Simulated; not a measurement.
Run report: SiF, single-point calculation

System: SiF (slab, 8 atoms in the cell).
Method: DFT, PBE, dispersion d3bj, plane waves, PAW, no spin polarisation.

Figures and captions count atoms from 1; the log counts them from 0 in places.

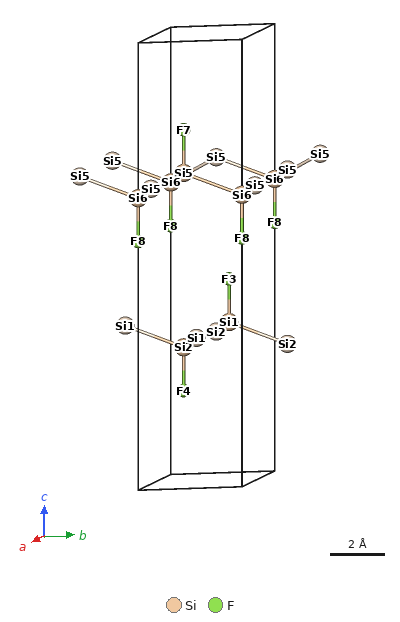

Figure 1. The structure (ball-and-stick view of the cell of the calculation, with the vacuum cut short, seen slightly off an axis; neighbours outside the cell are drawn fainter; atoms are numbered from 1 in the order of the input).

### Input file
```yaml
crystal:
  lattice:
    - [3.9392918004, 0.0, 0.0]
    - [-1.9696459002, 3.4115267721, 0.0]
    - [0.0, 0.0, 48.4440739198]
  atoms:
    - { symbol: Si, position: [0.3333333333, 0.6666666667, 0.4470010342] }
    - { symbol: Si, position: [0.6666666667, 0.3333333333, 0.4324290854] }
    - { symbol: F, position: [0.3333333333, 0.6666666667, 0.4805485841] }
    - { symbol: F, position: [0.6666666667, 0.3333333333, 0.3988510622] }
    - { symbol: Si, position: [0.6666666667, 0.3333333333, 0.5675709141] }
    - { symbol: Si, position: [0.0, 0.0, 0.5529989648] }
    - { symbol: F, position: [0.6666666667, 0.3333333333, 0.6011489378] }
    - { symbol: F, position: [0.0, 0.0, 0.5194514174] }
  periodic: [true, true, false]
kpoints:
  mp_grid: { grid: [12, 12, 1] }
hamiltonian:
  xc: pbe
  dispersion: d3bj
scf:
  occupations: { method: gaussian, width: 0.02 }
output:
  forces: true
  eigenvalues: true
  stress: true
```

Machine: 1 thread of Intel Xeon @ 2.90GHz (Ice Lake), 64 GiB of memory available, shared host.

Command:
```bash
dft run input.yaml --threads 1 --pin off --max-ram 2560MiB --backend cpu --events-out ev --progress --plain --runs-dir out
```

### The program's output
```
Engine: dft, x86_64-unknown-linux-gnu
Pseudopotentials: kind: paw
Pseudopotential: Si, paw, valence charge 4, recommended cutoff 420 eV (normal), Si.paw
Pseudopotential: F, paw, valence charge 7, recommended cutoff 420 eV (normal), F.paw
Functional definition: PBE
  parameter kappa = 0.804
  parameter beta = 0.06672455060314922
  exchange = pbe_x(kappa = kappa, mu = beta*pi^2/3)
  correlation = pbe_c(beta = beta)
Crystal: 8 atoms, lattice volume = 651.040 Å³
Basis set: ecut = 420 eV, 12893 PW (Γ), exchange–correlation on 54×54×648 points (8 copies of the dense FFT grid, shifted against one another)
Bands: 30, of which v1, the nominal top of the filled ones, is band 22 counted from 1 (21 counted from 0)
Symmetry: 12 space group operations
Space group: P-3m1 (ITA 164), of the structure as read, at distance tolerance 8.7e-5 Å
k-points: 19 of 144
Non-local potential: Si, projectors of the file, l = 0: 2, l = 1: 2, l = 2: 2
Non-local potential: F, projectors of the file, l = 0: 2, l = 1: 2, l = 2: 1
PAW form: soft (Blöchl's): semilocal exchange-correlation on the pseudo side does not see the compensation charge
PAW one-centre angular grid: Si, 110 points (default); XC on 64 Gauss nodes
PAW one-centre angular grid: F, 110 points (default); XC on 64 Gauss nodes
Initial density: superposition of atomic densities (neutral atoms: chi_scale 0, normalization atom), corrected by the library's trained network
Initial wavefunctions: pseudopotential atomic-orbital guess
Functional: x = pbe(κ = 0.804, μ = 0.2195149727645171), c = pbe(β = 0.06672455060314922)
SCF iter   1: F=—  HF=-5780.035061 eV  |F-HF|=—  |Δ(HF+E_count)|=         —  Δρ=1.98e-3  dr2=3.65e-2  ethr=1.77e-3  ⟨swp⟩=12.6  Hψ=4296  notcnv=0  defer=3
preconditioner: auto → Resta (q_TF=auto, 1.741 Å⁻¹)  ε∞=1.8  [insulator: Δε(μ)=0.568 eV  Ē_g=9.775 eV  σ=0.020 eV  W_gap=1.00  n_scr=26 (ndim 8)  ℏωp=8.7 eV  f_vac=0.757  D(μ)=0.00/eV (n_scr^D=0)  ε∞_Penn≈1.8  vacuum switching on, ρ_ref=6.9e-3 e/Å³]
SCF iter   2: F=—  HF=-5780.030339 eV  |F-HF|=—  |Δ(HF+E_count)|=   4.72e-3  Δρ=1.17e-3  dr2=9.85e-3  ethr=8.29e-5  ⟨swp⟩=4.2  Hψ=1380  notcnv=0  defer=55
SCF iter   3: F=—  HF=-5780.030857 eV  |F-HF|=—  |Δ(HF+E_count)|=   5.17e-4  Δρ=8.95e-4  dr2=5.51e-3  ethr=2.24e-5  ⟨swp⟩=3.7  Hψ=1279  notcnv=0  defer=55
SCF iter   4: F=—  HF=-5780.030272 eV  |F-HF|=—  |Δ(HF+E_count)|=   5.85e-4  Δρ=9.56e-5  dr2=6.33e-5  ethr=1.25e-5  ⟨swp⟩=3.1  Hψ=1008  notcnv=0  defer=55
SCF iter   5: F=—  HF=-5780.030224 eV  |F-HF|=—  |Δ(HF+E_count)|=   4.84e-5  Δρ=5.25e-5  dr2=1.16e-5  ethr=1.44e-7  ⟨swp⟩=3.4  Hψ=1228  notcnv=0  defer=55
SCF iter   6: F=—  HF=-5780.030231 eV  |F-HF|=—  |Δ(HF+E_count)|=   7.39e-6  Δρ=2.46e-5  dr2=2.53e-6  ethr=2.64e-8  ⟨swp⟩=2.3  Hψ=975  notcnv=0  defer=55
SCF iter   7: F=—  HF=-5780.030232 eV  |F-HF|=—  |Δ(HF+E_count)|=   8.19e-7  Δρ=4.87e-6  dr2=1.21e-7  ethr=5.76e-9  ⟨swp⟩=2.8  Hψ=1074  notcnv=0  defer=55
SCF iter   8: F=-5780.030232 eV  HF=-5780.030232 eV  |F-HF|=8.34e-8  |Δ(HF+E_count)|=   1.91e-7  Δρ=1.35e-6  dr2=8.42e-9  ethr=2.27e-10  ⟨swp⟩=18.5  Hψ=3570  notcnv=0
SCF 1 converged in 8 iterations: F = -5780.030232 eV  dr2 = 8.42e-9
  greatest PAW one-centre occupation: 0.933 electrons in one spin orbital (limit 2), on the F atom at site 7 (counted from 0), in its partial waves of l = 0
SCF converged after 8 iterations
Free energy (F): -5780.030232 eV
Harris-Foulkes:  -5780.030232 eV  (|F-HF|=8.34e-8)
Internal energy: -5780.030232 eV  (E = F + TS)
E sigma→0 (E₀):  -5780.030232 eV
Fermi energy:    -6.145843 eV
--- Per-component energies (eV) ---
  E_band       = -671.544067
  E_kinetic    = 990.834627
  E_local      = -110702.620167  (includes V_loc(G=0)·N_el)
  E_nonlocal   = 394.596823
  E_hartree    = 54756.884367
  E_xc         = -538.673223
  E_vxc        = -594.194129  (∫ρ·V_xc dr)
  E_paw        = -2852.904585  (= ΣΔE_a)
  E_vpaw       = -273.929303  (= ΣTr[D̂ρ^β])
  E_aug_tail   = 0.008240  (compensation charges beyond the density's cutoff)
  E_ewald      = 52172.687124
  E_disp       = -0.843439  (pairwise vdW)
  E_smearing   = -0.000000  (= −TS)
  E_closure    = 0.000000  (closes the sum)
  Σ components = -5780.030232   (vs F -5780.030232, Δ=0.00e0)
--- Forces (eV/Å), atoms counted from 1 ---
  atom   1  Si    -0.00000000     0.00000000     0.00489095
  atom   2  Si     0.00000000    -0.00000000    -0.00115447
  atom   3  F      0.00000000     0.00000000    -0.00436711
  atom   4  F     -0.00000000    -0.00000000     0.00067264
  atom   5  Si     0.00000000     0.00000000     0.00115447
  atom   6  Si    -0.00000000    -0.00000000    -0.00489095
  atom   7  F      0.00000000     0.00000000    -0.00067264
  atom   8  F     -0.00000000    -0.00000000     0.00436711
  max |Σ_I F_I| component: 3.70e-17 eV/Å
--- 2D stress c σ (N/m, compression-positive) ---
        0.091387       0.000000       0.000000
        0.000000       0.091387       0.000000
        0.000000       0.000000       0.000000
  P = ½ c Tr σ = 0.0914 N/m
--- Band table (eV; the first three rows and the last of 19) ---
  k-point 0: bands = ["-30.9550", "-30.8629", "-30.8568", "-30.8234", "-16.7469", "-16.7273", "-13.8197", "-13.6184", "-12.3561", "-12.1005", "-11.6937", "-11.6937", "-11.5765", "-11.5765", "-11.4998", "-11.4998", "-11.4084", "-11.4084", "-6.4427", "-6.4427", "-6.4196", "-6.4196", "-5.8725", "-5.6560", "-2.7182", "-2.7182", "-2.7065", "-2.7044", "-2.7044", "-2.5159"]
  k-point 1: bands = ["-30.9518", "-30.8616", "-30.8556", "-30.8241", "-16.6846", "-16.6663", "-13.8231", "-13.6269", "-12.3746", "-12.1172", "-11.7349", "-11.7110", "-11.6221", "-11.5891", "-11.5046", "-11.4974", "-11.4076", "-11.3931", "-7.0249", "-7.0022", "-6.5663", "-6.5438", "-5.6042", "-5.3577", "-2.8696", "-2.8404", "-2.4361", "-2.4210", "-2.2300", "-2.1174"]
  k-point 2: bands = ["-30.9427", "-30.8580", "-30.8523", "-30.8262", "-16.5009", "-16.4862", "-13.8391", "-13.6576", "-12.4250", "-12.1650", "-11.8602", "-11.7561", "-11.7424", "-11.6229", "-11.5187", "-11.4844", "-11.4071", "-11.3512", "-7.9798", "-7.9666", "-6.8450", "-6.8233", "-5.2517", "-5.0066", "-3.2187", "-3.1560", "-1.6875", "-1.6702", "-1.1611", "-1.1025"]
  k-point 18: bands = ["-30.8696", "-30.8696", "-30.8371", "-30.8371", "-14.6685", "-14.6685", "-14.6352", "-14.6252", "-12.4379", "-12.4082", "-12.4082", "-12.2268", "-12.1974", "-12.1974", "-11.6606", "-11.6606", "-10.8109", "-10.6908", "-10.6908", "-10.5867", "-8.9488", "-8.9488", "-2.0577", "-2.0244", "-2.0244", "-1.9984", "-0.2403", "-0.2403", "-0.1648", "-0.1648"]
```

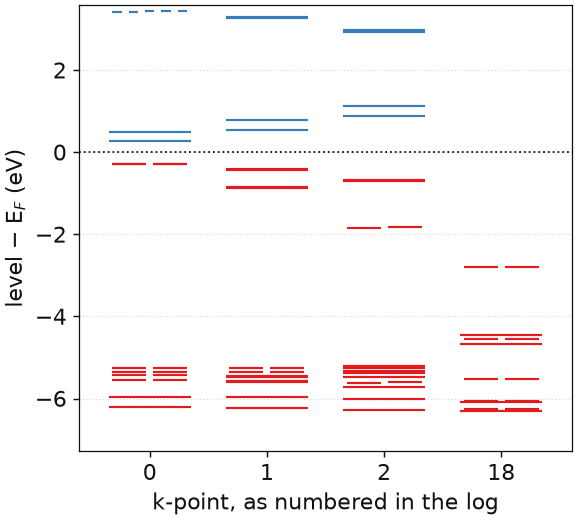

Figure 2. Kohn–Sham levels near the Fermi level (dotted) at the few k-points that the log prints; levels within 0.02 eV of each other stand side by side. Among these points the highest filled and lowest empty levels are 0.55 eV apart, which is the gap on the mesh.

### Results in brief

| quantity | value |
| --- | --- |
| outcome | converged |
| electrons treated | 44 |
| free energy | −5780.0302 eV |
| Fermi energy | −6.146 eV |
| gap on the k-point mesh | 0.55 eV |
| largest force (length of the vector) | 0.005 eV/Å |
| wall time | 23 s |
| peak memory | 0.84 GiB |

### Remarks

Settings chosen away from the usual ones: basis.ecutwfc removed.
